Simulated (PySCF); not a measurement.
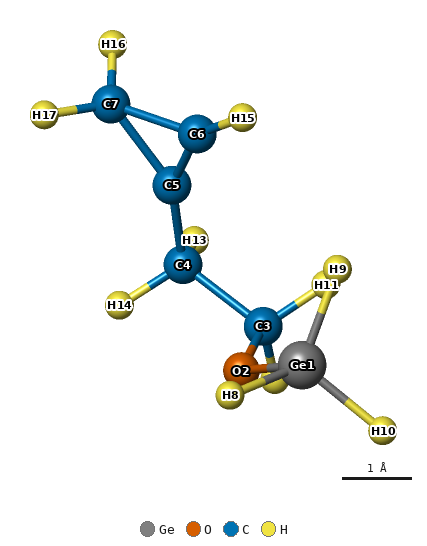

Fig. 1: The structure (ball-and-stick view, seen at an oblique angle; atoms are numbered from 1 in the order of the input). Sticks mark near contacts.

## Run report: C₅H₁₀GeO, excited-state calculation

System: C₅H₁₀GeO, SMILES [GeH3][O]CCC1=CC1.
Method: TDDFT PBE0/def2-SVPD, vertical, gas phase, core orbitals frozen in the response (PySCF 2.14.0).

The geometry comes from this level: GFN2-xTB.

**The input**
```
{"job": {"kind": "uv", "xc": "PBE0", "basis": "def2-SVPD", "nstates": 6, "ntriplets": 2}, "charge": 0, "multiplicity": 1}
Ge     2.536467     0.596057     0.775237
O      1.491135    -0.791992     0.626824
C      0.706499    -1.161914    -0.484675
C     -0.764174    -1.251700    -0.071337
C     -1.324368     0.067193     0.243036
C     -1.252447     1.361812     0.321088
C     -2.551031     0.753384     0.772031
H      2.663929     0.694487     2.253518
H      1.907051     1.796495     0.128531
H      3.860833     0.321020     0.110619
H      0.806925    -0.445667    -1.308227
H      1.049966    -2.142805    -0.834864
H     -1.344690    -1.713217    -0.876587
H     -0.845029    -1.891880     0.812506
H     -0.733172     2.280631     0.198825
H     -3.431381     0.838933     0.142410
H     -2.783511     0.701193     1.830616
```

The first line tells a small driver script what to run in PySCF; the rest is the geometry in Å.

Hardware: 1 CPU thread, shared host.

Launch command:
```bash
OMP_NUM_THREADS=1 python <driver script> task.json out
```

**The program's output**
```
coarse grid: 63216 points
cycle   1  E = -2347.5443010015  dE =  3.412e-01  |g| = 7.742e-01  |ddm| = 6.089e+00
cycle   2  E = -2347.3295180362  dE =  2.148e-01  |g| = 1.306e+00  |ddm| = 2.739e+00
cycle   3  E = -2347.6493996774  dE = -3.199e-01  |g| = 1.573e-01  |ddm| = 1.789e+00
cycle   4  E = -2347.6538382880  dE = -4.439e-03  |g| = 4.379e-02  |ddm| = 3.038e-01
cycle   5  E = -2347.6541474985  dE = -3.092e-04  |g| = 1.107e-02  |ddm| = 7.775e-02
cycle   6  E = -2347.6541688588  dE = -2.136e-05  |g| = 6.057e-03  |ddm| = 2.754e-02
cycle   7  E = -2347.6541779891  dE = -9.130e-06  |g| = 6.424e-04  |ddm| = 1.013e-02
final grid: 134008 points
cycle   8  E = -2347.6541056691  dE = -3.383e-08  |g| = 8.600e-04  |ddm| = 1.210e-02
cycle   9  E = -2347.6541054347  dE =  2.345e-07  |g| = 1.295e-03  |ddm| = 3.867e-03
cycle  10  E = -2347.6541058408  dE = -4.061e-07  |g| = 1.863e-04  |ddm| = 2.372e-03
cycle  11  E = -2347.6541058494  dE = -8.669e-09  |g| = 1.686e-05  |ddm| = 3.281e-04
cycle  12  E = -2347.6541058495  dE = -6.412e-11  |g| = 5.814e-06  |ddm| = 5.048e-05
```

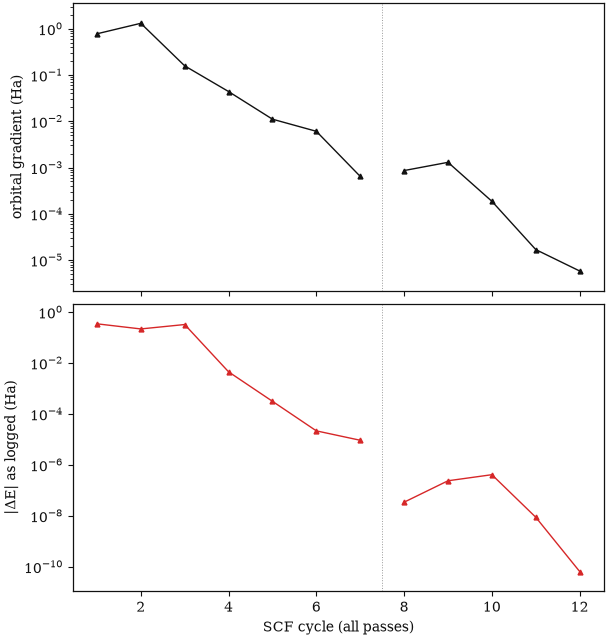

Fig. 2: Convergence of the self-consistent field: orbital gradient and size of the energy change against the SCF cycle. The dotted line marks the change from a coarse to the final integration grid. The first 7 cycles use a coarse grid, the final grid takes over at cycle 8, and the field converges after 12 cycles in all.

```
converged SCF energy = -2347.6541058495

Static polarisability (au): isotropic 89.591, principal 75.393 91.909 101.470

Singlet excitations
state   eV       nm        f      main configurations
  1   6.1600    201.3   0.00315   H->L 0.94
  2   6.3487    195.3   0.06185   H->L+1 0.81, H-1->L+1 0.09
  3   6.4202    193.1   0.01289   H-1->L 0.59, H-1->L+1 0.18, H-2->L+1 0.09
  4   6.4895    191.1   0.00719   H-1->L+1 0.39, H-1->L 0.21, H->L+2 0.18
  5   6.5244    190.0   0.00860   H->L+2 0.71
  6   6.8060    182.2   0.00603   H->L+3 0.88

Triplet excitations (Tamm-Dancoff, eV): 4.1088 6.0567
```

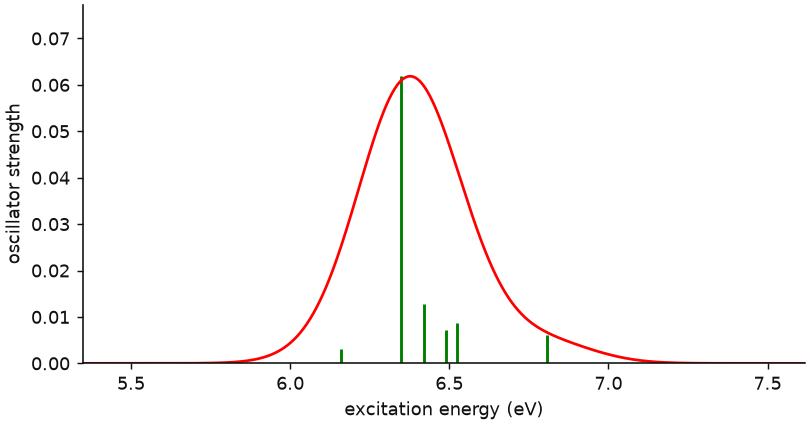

Fig. 3: Computed excitations as sticks (degenerate states added up, dark ones marked on the axis), with a Gaussian envelope of 0.35 eV full width at half maximum, scaled to the tallest. Of the 6 states the lowest lies at 6.16 eV (f = 0.003); the strongest line is at 6.35 eV, or 195 nm (f = 0.062).

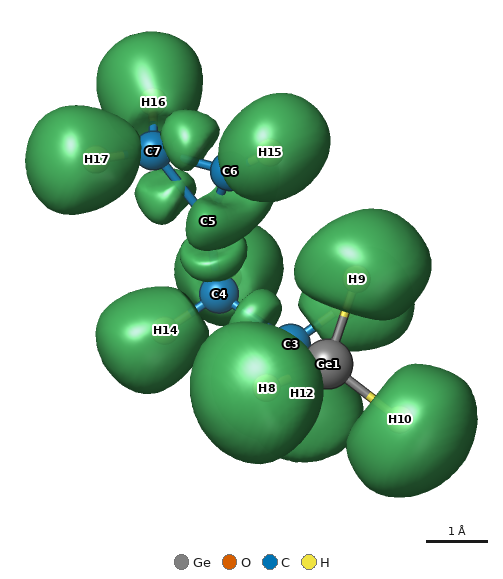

Fig. 4: Isosurface of the electron localisation function at 0.75 (green), seen at an oblique angle. Core shells and regions of very low density are left out. Values along the shortest contacts: C–C (1.30 Å): the ELF peaks at about 0.85 between the atoms; a multiple bond by its length, whose ELF region spreads away from the axis.

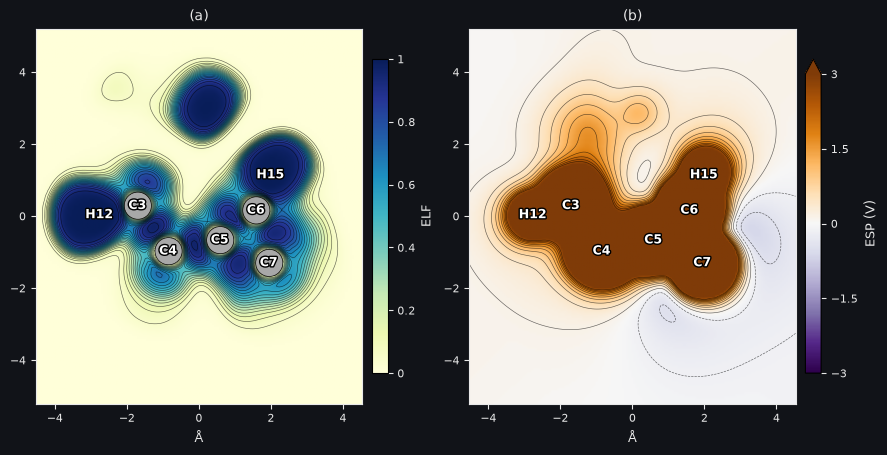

Fig. 5: (a) ELF; (b) molecular electrostatic potential on the plane of atoms C5, C6 and C7. Grey discs, where drawn, cover atomic cores. The section cuts through C and H sites. C–C (1.30 Å): the ELF peaks at about 0.85 between the atoms; a double or triple bond. C–H (1.06 Å): the ELF climbs to about 1 towards the hydrogen, as it does in any bond to H; a covalent bond by its length. C–C (1.47 Å): the ELF peaks at about 0.95 between the atoms (localised, shared-pair bonding).

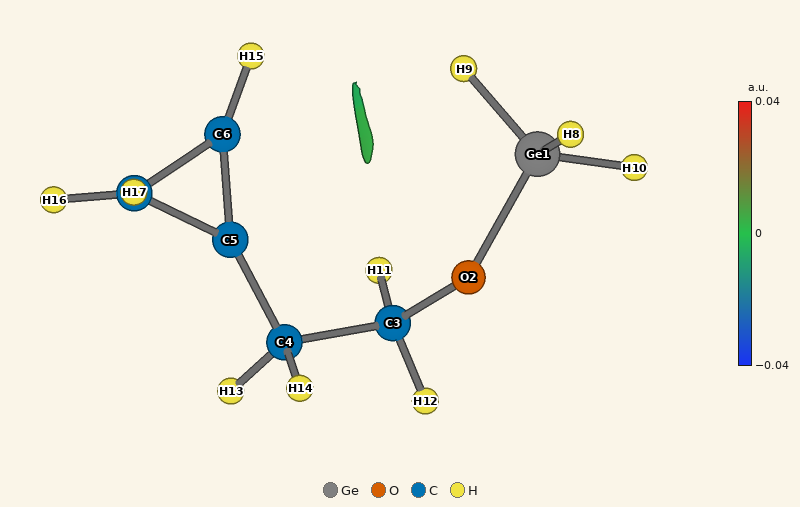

Fig. 6: Non-covalent interaction (NCI) plot: the surface where the reduced density gradient is 0.4, for densities under 0.05 a.u., coloured by sign(λ₂)ρ; seen at a tilt. Between H15 and C6 on one side and H9 and Ge1 on the other: a weak, van der Waals-like contact (green).

**Summary**

- outcome: converged
- total energy: −2347.654106 hartree
- HOMO: −6.86 eV
- LUMO: 0.17 eV
- dipole moment: 1.18 D
- mean polarisability: 89.59 a.u.
- lowest singlet excitation: 6.16 eV
- wall time: 63 s
- peak memory: 0.91 GiB

**Remarks**

Spin–orbit coupling is left out, which matters for the heavy atoms.

Hardware: one thread of Arm Neoverse V1. The machine was shared with other jobs.
